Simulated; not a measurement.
**Geometry relaxation of RbF (charge +1)**

RbF, charge +1, multiplicity 2, computed with wB97M-V/def2-TZVPD, UKS, core potentials def2-TZVPD.

The geometry was optimised with wB97M-V/def2-TZVPD. Figures and captions count atoms from 1; the log counts them from 0 in places.

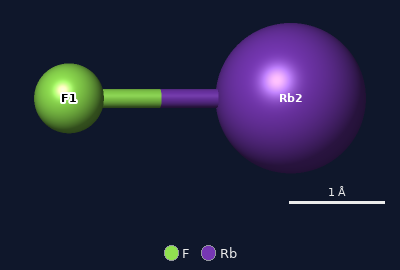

*The starting structure (ball-and-stick view, seen at an oblique angle; atoms are numbered from 1 in the order of the input). Sticks mark near contacts.*

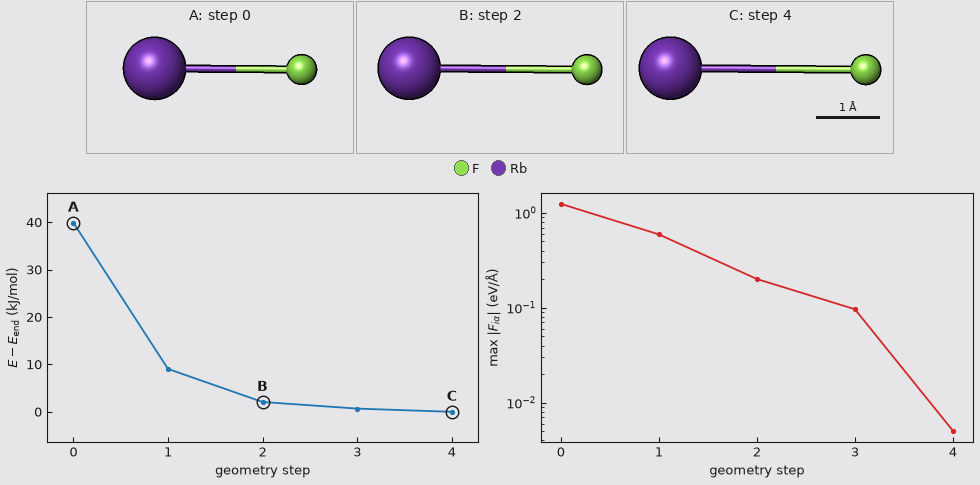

*Frames of the relaxation (ball-and-stick view, seen on its broad side) above the curves, on which the letters mark them (the first geometry is step 0 here and step 1 in the log).*

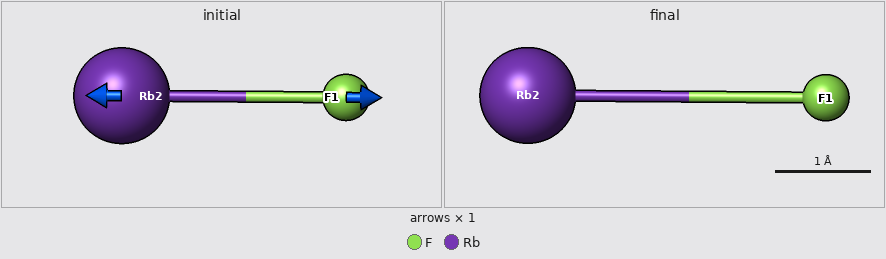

*Before (left) and after (right) the relaxation, at one scale (ball-and-stick view, seen on its broad side). The blue arrows give the displacements, at true length.*

The largest moves after the best rigid fit, 0.39 Å, are those of F1 and Rb2. Largest moves by element: F 0.39 Å, Rb 0.39 Å. Among the contacts that change: F1–Rb2 2.366 → 3.145 Å. The energy falls by 39.9 kJ/mol in 4 geometry steps. Largest force component: 1.2 eV/Å at the start, 0.0051 eV/Å at the end. (Atoms are counted from 1 in the order of the input.)

The input that produced these results follows, with the program's output.

The input:
```yaml
crystal:
  periodic: [false, false, false]
  atoms:
    - {symbol: F, position_ang: [-0.000000, -0.000000, -0.084252]}
    - {symbol: Rb, position_ang: [0.000000, 0.000000, 2.281842]}
basis:
  gaussian:
    orbitals: def2-TZVPD
total_charge: 1
magnetization:
  spin_polarized: true
  initial_magnetization: 1
hamiltonian:
  xc: {name: wB97M-V}
relax: {}
```

Run as:
```bash
dft run molecule.yaml --threads 1 --pin off --max-ram 3480MiB --events-out events.jsonl --progress --plain --runs-dir runs
```

The program's output:
```
The last accepted step is kept in runs//last_step.txt (removed where the run ends without a failure and the disk answers)
Functional definition: wB97M-V
  name "wB97M-V"
  parameter omega = 0.3/bohr
  parameter cx = 0.15
  parameter cx01 = 1.007
  parameter cx10 = 0.259
  parameter css00 = 0.443
  parameter css04 = -1.437
  parameter css10 = -4.535
  parameter css20 = -3.390
  parameter css43 = 4.278
  parameter cos00 = 1.000
  parameter cos10 = 1.358
  parameter cos20 = 2.924
  parameter cos21 = -8.812
  parameter cos60 = -1.390
  parameter cos61 = 9.142
  parameter b = 6.0
  parameter c = 0.01
  gx(w, u) = 1 - cx + cx01*u + cx10*w
  gss(w, u) = css00 + css04*u^4 + css10*w + css20*w^2 + css43*w^4*u^3
  gos(w, u) = cos00 + cos10*w + (cos20 + cos21*u)*w^2 + (cos60 + cos61*u)*w^6
  exchange = spin_sum(e_x_unif_sr(omega)*gx(b97_w, b97_u_x)) + cx*exact_x_sr(omega) + exact_x_lr(omega)
  correlation = spin_sum(e_c_pw_mod_same_spin*gss(b97_w, b97_u_same))
      + integral(e_c_pw_mod_opposite_spin*gos(b97_w_opposite, b97_u_opposite)) + vv10(b, c)
521 factors; their error is unknown
259 factors; integrals over basis functions are off by at most 6.5e-6 eV
mean field evaluation 1: about -3333.1183 eV, gradient 8.6e1 eV
mean field evaluation 2: about -3031.3938 eV, gradient 1.3e2 eV
mean field evaluation 4: about -3337.2372 eV, gradient 7.0e1 eV
mean field evaluation 8: about -3363.5137 eV, gradient 5.0e-1 eV
mean field evaluation 16: about -3363.5187 eV, gradient 1.5e-5 eV
mean field -3363.51868233 eV, -123.6070317006 hartree, gradient 6.0e-6 eV, S^2 0.751856; 1 other end points of the search recorded, 0 dependent functions left out
the calculation of the forces begins
reference -3363.51873107 eV, -123.6070334921 hartree; 9, 8 occupied and 64, 65 virtual orbitals, 521 factors
relax step   1: F+E_penalty+E_count = -3363.51868233 eV  Δ(F+E_penalty+E_count) = +0.000e0 eV  max|allowed force component| = 1.245e0 eV/Å  Δτ_max = 0.0000 Å  (60 SCF iters, accepted)
these checks for a lower state are left out or cut short: starts, cluster_reference, orbital_swaps, neighbouring_geometries, increment
521 factors; their error is unknown
259 factors; integrals over basis functions are off by at most 9.3e-6 eV
mean field evaluation 32: about -3363.7266 eV, gradient 9.0e-2 eV
mean field -3363.83825400 eV, -123.6187757431 hartree, gradient 5.5e-8 eV, S^2 0.751801; 1 other end points of the search recorded, 0 dependent functions left out
the calculation of the forces begins
reference -3363.83830505 eV, -123.6187776193 hartree; 9, 8 occupied and 64, 65 virtual orbitals, 521 factors
relax step   2: F+E_penalty+E_count = -3363.83825400 eV  Δ(F+E_penalty+E_count) = -3.196e-1 eV  max|allowed force component| = 5.934e-1 eV/Å  Δτ_max = 0.1494 Å  (135 SCF iters, accepted)
these checks for a lower state are left out or cut short: starts, cluster_reference, orbital_swaps, neighbouring_geometries, increment
521 factors; their error is unknown
259 factors; integrals over basis functions are off by at most 1.1e-5 eV
mean field evaluation 64: about -3363.9059 eV, gradient 7.2e-3 eV
mean field -3363.91057429 eV, -123.6214334645 hartree, gradient 4.4e-6 eV, S^2 0.751829; 0 other end points of the search recorded, 0 dependent functions left out
the calculation of the forces begins
reference -3363.91062663 eV, -123.6214353881 hartree; 9, 8 occupied and 64, 65 virtual orbitals, 521 factors
relax step   3: F+E_penalty+E_count = -3363.91057429 eV  Δ(F+E_penalty+E_count) = -7.232e-2 eV  max|allowed force component| = 2.009e-1 eV/Å  Δτ_max = 0.0975 Å  (39 SCF iters, accepted)
these checks for a lower state are left out or cut short: starts, cluster_reference, orbital_swaps, neighbouring_geometries, increment
521 factors; their error is unknown
259 factors; integrals over basis functions are off by at most 1.2e-5 eV
mean field -3363.92502624 eV, -123.6219645639 hartree, gradient 4.5e-6 eV, S^2 0.751838; 0 other end points of the search recorded, 0 dependent functions left out
the calculation of the forces begins
reference -3363.92507925 eV, -123.6219665120 hartree; 9, 8 occupied and 64, 65 virtual orbitals, 521 factors
relax step   4: F+E_penalty+E_count = -3363.92502624 eV  Δ(F+E_penalty+E_count) = -1.445e-2 eV  max|allowed force component| = 9.655e-2 eV/Å  Δτ_max = 0.0499 Å  (40 SCF iters, accepted)
these checks for a lower state are left out or cut short: starts, cluster_reference, orbital_swaps, neighbouring_geometries, increment
521 factors; their error is unknown
259 factors; integrals over basis functions are off by at most 1.4e-5 eV
mean field evaluation 96: about -3363.9321 eV, gradient 9.9e-6 eV
mean field -3363.93210391 eV, -123.6222246634 hartree, gradient 4.7e-6 eV, S^2 0.751848; 0 other end points of the search recorded, 0 dependent functions left out
the calculation of the forces begins
reference -3363.93215817 eV, -123.6222266577 hartree; 9, 8 occupied and 64, 65 virtual orbitals, 521 factors
relax step   5: F+E_penalty+E_count = -3363.93210391 eV  Δ(F+E_penalty+E_count) = -7.078e-3 eV  max|allowed force component| = 5.056e-3 eV/Å  Δτ_max = 0.0925 Å  (42 SCF iters, accepted)
521 factors; their error is unknown
259 factors; integrals over basis functions are off by at most 1.4e-5 eV
mean field evaluation 128: about -3363.9279 eV, gradient 3.2e-2 eV
mean field -3363.93210447 eV, -123.6222246843 hartree, gradient 7.8e-6 eV, S^2 0.751848; 2 other end points of the search recorded, 0 dependent functions left out
the calculation of the forces begins
reference -3363.93215874 eV, -123.6222266785 hartree; 9, 8 occupied and 64, 65 virtual orbitals, 521 factors
Total energy: -3363.93215874 eV, -123.6222266785 hartree
Atom 0 at     0.000000    -0.000000    -0.473579 Å, force    -0.000000    -0.000000     0.005056 eV/Å
Atom 1 at    -0.000000     0.000000     2.671169 Å, force    -0.000000     0.000000    -0.005056 eV/Å
Dipole moment:    -0.000000     0.000000     0.544130 e Å
```

Trajectory as extended XYZ (Å, eV, eV/Å), 5 frames, from step=1 to step=5:
```
2
Properties=species:S:1:pos:R:3:forces:R:3 step=1 energy=-3363.51868
F     0.0000    0.0000   -0.0843    0.0000   0.0000  -1.2448
Rb    0.0000    0.0000    2.2818    0.0000   0.0000   1.2448
2
Properties=species:S:1:pos:R:3:forces:R:3 step=2 energy=-3363.83825
F     0.0000    0.0000   -0.2337    0.0000   0.0000  -0.5934
Rb    0.0000    0.0000    2.4312    0.0000   0.0000   0.5934
2
Properties=species:S:1:pos:R:3:forces:R:3 step=3 energy=-3363.91057
F     0.0000    0.0000   -0.3312    0.0000   0.0000  -0.2009
Rb    0.0000    0.0000    2.5287    0.0000   0.0000   0.2009
2
Properties=species:S:1:pos:R:3:forces:R:3 step=4 energy=-3363.92503
F     0.0000    0.0000   -0.3811    0.0000   0.0000  -0.0966
Rb    0.0000    0.0000    2.5786    0.0000   0.0000   0.0966
2
Properties=species:S:1:pos:R:3:forces:R:3 step=5 energy=-3363.93210
F     0.0000    0.0000   -0.4736    0.0000   0.0000   0.0051
Rb    0.0000    0.0000    2.6712    0.0000   0.0000  -0.0051
```

Key numbers:

- outcome: converged
- total energy: −123.622227 hartree
- basis functions: 73
- largest force: 0.005 eV/Å
- ⟨S²⟩: 0.752
- SCF solution under orbital rotations: stable
- hardware: 1 thread of Arm Neoverse V2, 24 GiB of memory available, shared host
- wall time: 2.2 min
- peak memory: 0.38 GiB
